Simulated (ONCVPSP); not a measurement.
**Pseudopotential generation, with input and output: Cd**

Cadmium (Cd, Z = 48), core [Kr] 4d10, reference valence 5s1 5p1, valence charge 2. Level asked for: ONCV potential, PBE, fully relativistic, made with ONCVPSP 4.0.1.

## The input
```
# ATOM AND REFERENCE CONFIGURATION
# atsym  z   nc   nv     iexc    psfile
  Cd 48.00    9    2        4      upf
#
#   n    l    f
    1    0    2.00
    2    0    2.00
    2    1    6.00
    3    0    2.00
    3    1    6.00
    3    2   10.00
    4    0    2.00
    4    1    6.00
    4    2   10.00
    5    0    1.00
    5    1    1.00
#
# PSEUDOPOTENTIAL AND OPTIMIZATION
# lmax
    2
#
#   l,   rc,      ep,       ncon, nbas, qcut
    0    1.70    0.00    4    7    3.80
    1    3.15    0.00    4    8    2.80
    2    2.50    0.41    4    8    3.30
#
# LOCAL POTENTIAL
# lloc, lpopt,  rc(5),   dvloc0
    4    3    1.10    4.00
#
# VANDERBILT-KLEINMAN-BYLANDER PROJECTORs
# l, nproj, debl
    0    2    0.60
    1    2    2.70
    2    2    1.20
#
# MODEL CORE CHARGE
# icmod, fcfact, rcfact
    0    0.00    0.00
#
# LOG DERIVATIVE ANALYSIS
# epsh1, epsh2, depsh
   -2.00    5.00    0.02
#
# OUTPUT GRID
# rlmax, drl
    6.00    0.01
#
# TEST CONFIGURATIONS
# ncnf
    4
# nvcnf
#   n    l    f
    2
    5    0    2.00
    5    1    0.00
#
    2
    5    0    1.00
    5    1    0.00
#
    2
    5    0    1.50
    5    1    0.00
#
    2
    5    0    0.00
    5    1    1.00
#
```

Launched with:
```bash
oncvpspr.x < Cd.dat > Cd.out
```

## Output (extracts)
```
ONCVPSP  (Optimized Norm-Conservinng Vanderbilt PSeudopotential)
relativistic version 4.0.1

#   n    l    f        energy (Ha)
    1    0    2.00    -9.7428111D+02
    2    0    2.00    -1.4466306D+02
    2    1    6.00    -1.2760108D+02    -1.3467402D+02
    3    0    2.00    -2.7021665D+01
    3    1    6.00    -2.1756387D+01    -2.3019519D+01
    3    2   10.00    -1.4419814D+01    -1.4676470D+01
    4    0    2.00    -3.9624858D+00
    4    1    6.00    -2.4663087D+00    -2.6802035D+00
    4    2   10.00    -4.9162198D-01    -5.1740953D-01
    5    0    1.00    -2.5448996D-01
    5    1    1.00    -7.3853422D-02    -8.1734828D-02

Reference configufation results
  iterations    27
  all-electron total energy (Ha)   -5.59586396D+03

Begin loop to  construct optimized pseudo wave functions
and semi-local pseudopoentials for all angular momenta

   Wellstate for l =  0  n =  6 kap= -1
     eigenvalue =   0.3455
     asymptotic potential =   0.8455
     half-point radius =  5.8729

Calculating optimized projector #   1

 for l=   0

    Fraction of norm inside rc  0.115213
    Optimizing pswf for qcut=   3.81 a_B^-1,  ecut=   7.25 Ha

optimize: ERROR ps0norm > uunorm, code will stop
```

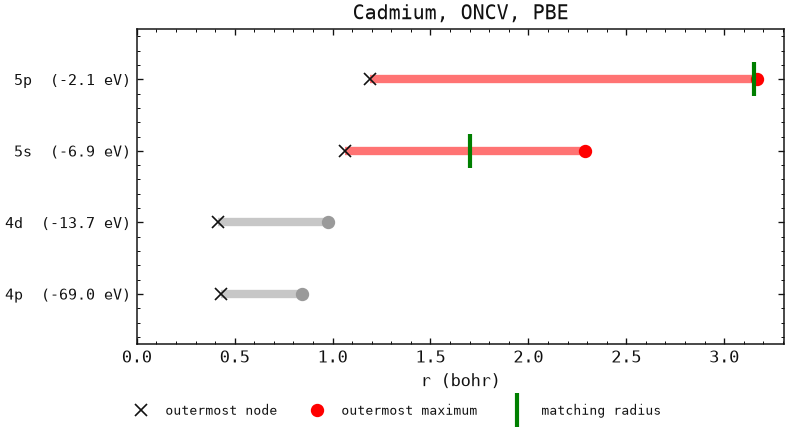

Figure 1. Outer shells of the all-electron reference atom: each bar runs from the outermost node (or the nucleus) to the outermost maximum of u(r); the tick is the radius chosen for the pseudo-wave. Shells without a tick have no pseudo-wave of their own. Levels, nodes and maxima are from ld1.x, scalar-relativistic.

- Radii against the shells: 5s: 1.70 bohr, between node and maximum; 5p: 3.15 bohr, between node and maximum.

## Outcome

- outcome: ended with an error
- hardware: 1 CPU thread, shared host
- wall time: 0.51 s

## What went wrong

The generator stopped with the message “optimize: ERROR ps0norm > uunorm, code will stop”. In words: the continuity conditions at rc already need more norm inside rc than the all-electron wave has, so norm conservation cannot be met. It was at work on the s channel when it stopped.
